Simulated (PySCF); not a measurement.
# Run report: C$_{8}$H$_{12}$, NMR shielding calculation

- system: C$_{8}$H$_{12}$ (3-cyclopentyl-1-propyne), SMILES C#CCC1CCCC1
- method: GIAO PBE0/6-31G* NMR shielding, non-relativistic, gas phase (PySCF 2.14.0)

The geometry comes from this level: GFN2-xTB. It belongs to a series of runs on one base structure; here: PBE0/6-31G*; aux def2-qzvpp-jkfit. Figures and captions count atoms from 1; the log counts them from 0 in places.

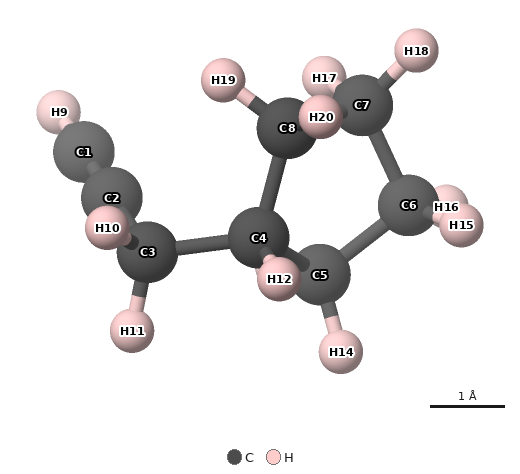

Fig. 1: The input geometry (ball-and-stick view, seen at a tilt; atoms are numbered from 1 in the order of the input).

Summary

```tsv
quantity	value
outcome	converged
total energy	−311.619395 hartree
HOMO	−7.36 eV
LUMO	1.73 eV
dipole moment	0.54 D
isotropic shielding, C	119.8 to 171.3 ppm
isotropic shielding, H	30.0 to 31.3 ppm
hardware	1 CPU thread, shared host
wall time	35 s
peak memory	0.84 GiB
```

Settings chosen away from the usual ones: PBE0/6-31G*; aux def2-qzvpp-jkfit.

The input
```
{"job": {"kind": "nmr", "xc": "PBE0", "basis": "6-31G*", "pop": true, "scf": {"aux": "def2-qzvpp-jkfit"}}, "charge": 0, "multiplicity": 1}
C      2.615045     0.027208     1.425849
C      2.160564    -0.190287     0.340406
C      1.586874    -0.444155    -0.965379
C      0.067101    -0.231227    -0.976714
C     -0.660337    -1.182233    -0.013381
C     -1.857615    -0.377371     0.480577
C     -1.262755     1.013940     0.673891
C     -0.342214     1.191915    -0.537730
H      3.024604     0.213624     2.373353
H      2.057108     0.223963    -1.693762
H      1.811321    -1.475521    -1.255249
H     -0.283691    -0.412663    -1.997547
H     -0.006638    -1.414503     0.829749
H     -0.948148    -2.116517    -0.495297
H     -2.634229    -0.348799    -0.286340
H     -2.288444    -0.783523     1.394834
H     -0.675963     1.033198     1.593367
H     -2.021899     1.792883     0.733773
H      0.529440     1.793726    -0.283254
H     -0.875272     1.697021    -1.344184
```

The first line tells a small driver script what to run in PySCF; the rest is the geometry in Å.

Launch command:
```bash
OMP_NUM_THREADS=1 python <driver script> task.json out
```

Output
```
final grid: 154128 points
cycle   1  E = -311.5558765943  dE =  1.015e+00  |g| = 4.755e-01  |ddm| = 4.053e+00
cycle   2  E = -311.5549913781  dE =  8.852e-04  |g| = 4.917e-01  |ddm| = 1.120e+00
cycle   3  E = -311.6185293140  dE = -6.354e-02  |g| = 5.980e-02  |ddm| = 6.150e-01
cycle   4  E = -311.6193086759  dE = -7.794e-04  |g| = 1.778e-02  |ddm| = 8.154e-02
cycle   5  E = -311.6193729364  dE = -6.426e-05  |g| = 9.135e-03  |ddm| = 2.466e-02
cycle   6  E = -311.6193913150  dE = -1.838e-05  |g| = 3.802e-03  |ddm| = 1.038e-02
cycle   7  E = -311.6193949306  dE = -3.616e-06  |g| = 4.092e-04  |ddm| = 3.881e-03
cycle   8  E = -311.6193949707  dE = -4.004e-08  |g| = 1.082e-04  |ddm| = 5.994e-04
cycle   9  E = -311.6193949735  dE = -2.790e-09  |g| = 2.319e-05  |ddm| = 1.245e-04
cycle  10  E = -311.6193949736  dE = -1.302e-10  |g| = 5.857e-06  |ddm| = 3.529e-05
converged SCF energy = -311.6193949736

GIAO shielding tensors (ppm)
atom      isotropic    diamagn.    paramagn.     s11        s22        s33       span
  0 C      130.507     280.621    -150.113     61.881     66.694    262.948    201.067
  1 C      119.794     249.024    -129.229     31.714     38.556    289.112    257.398
  2 C      171.308     248.355     -77.047    158.661    171.782    183.481     24.820
  3 C      159.554     241.138     -81.584    139.278    168.236    171.149     31.871
  4 C      163.496     246.765     -83.270    137.768    173.303    179.416     41.647
  5 C      166.218     246.056     -79.838    142.709    176.008    179.936     37.227
  6 C      167.238     245.992     -78.754    144.856    176.050    180.808     35.951
  7 C      165.636     245.744     -80.108    137.672    174.808    184.430     46.758
  8 H       31.304      32.067      -0.763     25.890     26.595     41.428     15.538
  9 H       29.960      27.704       2.257     25.115     28.506     36.259     11.144
 10 H       30.098      27.790       2.308     25.257     28.616     36.422     11.165
 11 H       30.175      30.694      -0.519     26.661     27.539     36.326      9.665
 12 H       30.273      31.959      -1.686     25.444     30.497     34.878      9.434
 13 H       30.586      30.842      -0.256     25.934     28.585     37.238     11.304
 14 H       30.784      30.822      -0.038     26.273     28.343     37.736     11.463
 15 H       30.493      30.210       0.283     26.010     27.685     37.784     11.775
 16 H       30.529      31.748      -1.219     26.427     28.931     36.228      9.801
 17 H       30.604      30.527       0.078     25.849     27.982     37.982     12.134
 18 H       30.410      31.341      -0.931     26.277     29.743     35.209      8.932
 19 H       30.536      31.035      -0.499     25.307     28.721     37.581     12.273
```

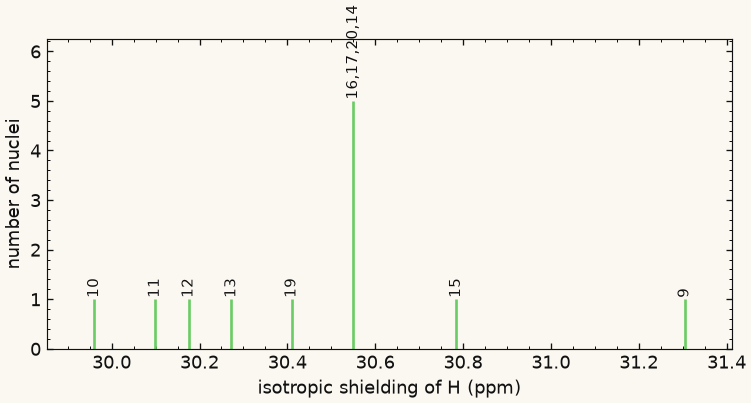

Fig. 2: Isotropic shieldings of the hydrogen nuclei in this fixed geometry, labelled by atom number; shielding grows to the right, so chemical shift grows to the left. The least shielded is H10 (30.0 ppm), the most shielded H9 (31.3 ppm).

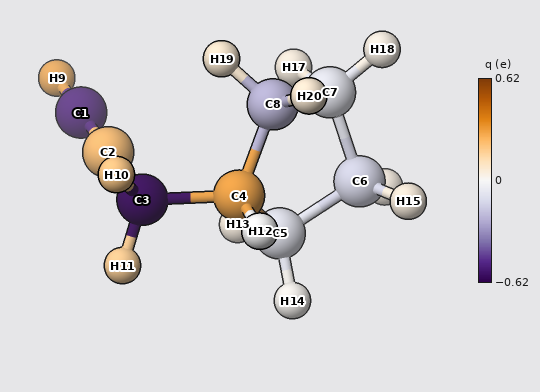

Fig. 3: ESP-fitted charges, as the colour of each atom (ball-and-stick view, seen at a tilt; atoms are numbered from 1 in the order of the input). By element: C −0.59 to +0.30 and H 0.00 to +0.32 e.

Hardware: one thread of Arm Neoverse N1. The machine was shared with other jobs.
